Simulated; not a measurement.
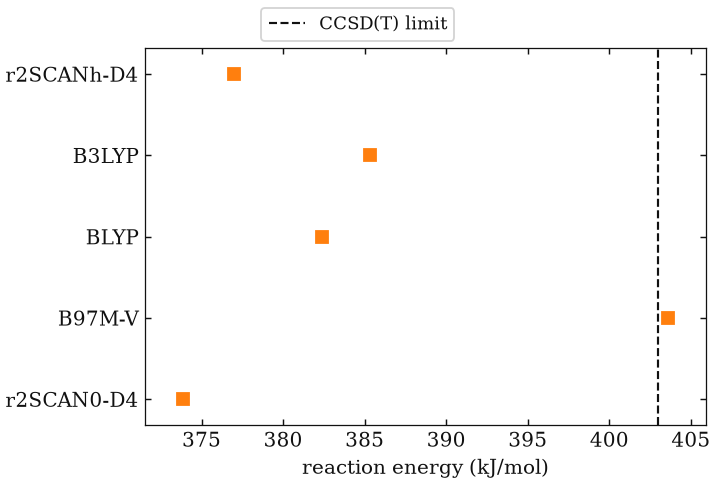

Electronic reaction energy of C₂H₉InO (C[O+](C)[InH3-]) → CH₂ ([CH2]) [triplet] + CH₇InO (C[OH+][InH3-]) (SMILES in brackets) at several levels (functionals in def2-TZVPP unless a basis is named), isolated molecules at PBE0-D4 triple-zeta geometries, minima by their frequencies, no zero-point or thermal terms. The line is frozen-core CCSD(T) at the basis limit (MP2 extrapolated from triple and quadruple zeta, plus CCSD(T) less MP2 in a smaller set). No dispersion term is added to B3LYP and BLYP. Core potentials past Kr. The limit lies 10.6 kJ/mol from CCSD(T)/def2-TZVPP, so the line itself is uncertain by a part of that.

What do zero-point energy and temperature add?

Answer. Zero-point change −28.9 kJ/mol; at 298.15 K and 1 bar the CCSD(T) limit plus thermal terms gives an enthalpy of reaction of 381.0 and a free energy of 329.6 kJ/mol (harmonic PBE0-D4 modes, ideal gas).

What range do the values span, the line included?

Answer. From 373.9 kJ/mol (r2SCAN0-D4) to 403.6 kJ/mol (B97M-V).

Caveats: outer-core shells are correlated without core-valence functions, which makes the correlated values less sure; spin-orbit coupling is left out, and with In it can shift these values; other spin states of the triplet species weren't compared here.
